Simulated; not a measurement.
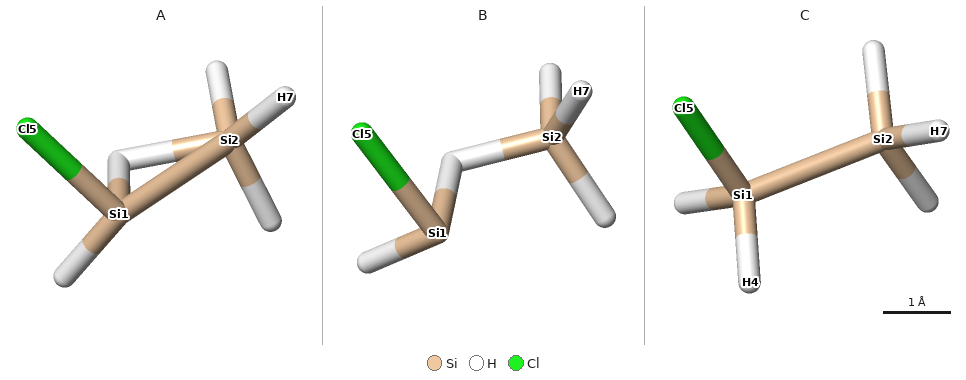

Three geometries of Si2H5Cl: a saddle point and the two minima that it joins, in shuffled order. The picture is a stick view, seen at a tilt. Sticks join atoms that are closer than about 1.2 times the sum of their covalent radii (a little more with hydrogen).

Stationary points at PBE0-D4/def2-TZVP, single-point energies with B2PLYP, PBE0-D4, r2SCAN0-D4 (def2-TZVPP where no basis is named). The energies are electronic, without zero-point or thermal terms, and both ends are the minima reached downhill from the saddle, with any fragments still in contact.

**Identify the saddle point and describe the reaction.**

Frame A is the saddle point. Counted by bonded pieces, C holds Si₂H₅Cl and B holds SiHCl + SiH₄. From C over the saddle to B, a bond forms: H–Si (3.20 → 1.71 → 1.55 Å). Bonds break: Si–Si (2.34 → 2.39 → 2.74 Å), H–Si (1.48 → 1.69 → 1.87 Å). The saddle has one imaginary mode, 383i cm⁻¹. With B2PLYP the barrier is 2.05 eV from C and 0.20 eV from B, and B lies 1.85 eV above C.

| level | barrier from C (eV) | barrier from B (eV) | B less C (eV) |
| --- | --- | --- | --- |
| B2PLYP | 2.05 | 0.20 | 1.85 |
| PBE0-D4 | 1.93 | 0.10 | 1.83 |
| r2SCAN0-D4 | 2.01 | 0.09 | 1.93 |

Time and hardware: 12 timed runs behind this (inputs of 8 atoms) took 2.5 to 82 s of wall time each (median 4.2 s), on 2 threads of Intel Xeon Platinum 8488C. The hosts were shared with other jobs. The program was a development build.
